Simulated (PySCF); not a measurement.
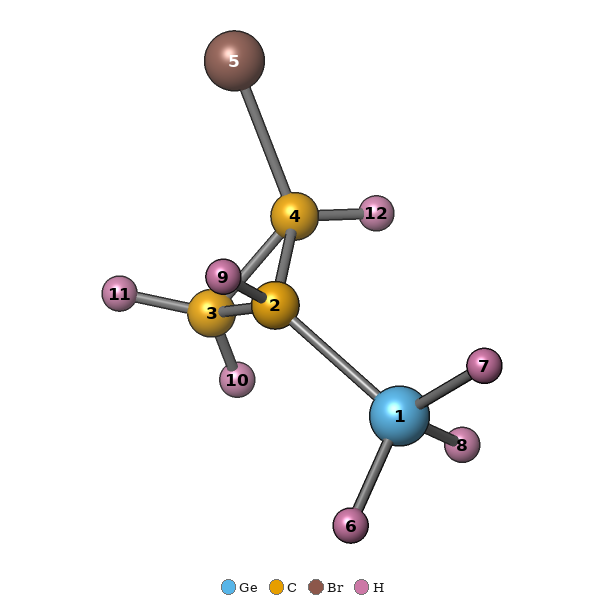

The geometry was computed by an optimisation with GFN2-xTB. No frequency run is at hand to confirm it as a minimum.

List the bonds and their lengths.

| bond | length (Å) |
| --- | --- |
| Ge1–C2 | 1.956 |
| Ge1–H6 | 1.492 |
| Ge1–H7 | 1.492 |
| Ge1–H8 | 1.494 |
| C2–C3 | 1.506 |
| C2–C4 | 1.494 |
| C2–H9 | 1.084 |
| C3–C4 | 1.487 |
| C3–H10 | 1.082 |
| C3–H11 | 1.081 |
| C4–Br5 | 1.931 |
| C4–H12 | 1.081 |

Run time: the TDDFT CAM-B3LYP/def2-SVPD run behind this (12 atoms in its input) needed 84 s (wall time) on one thread of Arm Neoverse V1, with a peak memory of 0.88 GiB. The host was shared, so the time is rough.
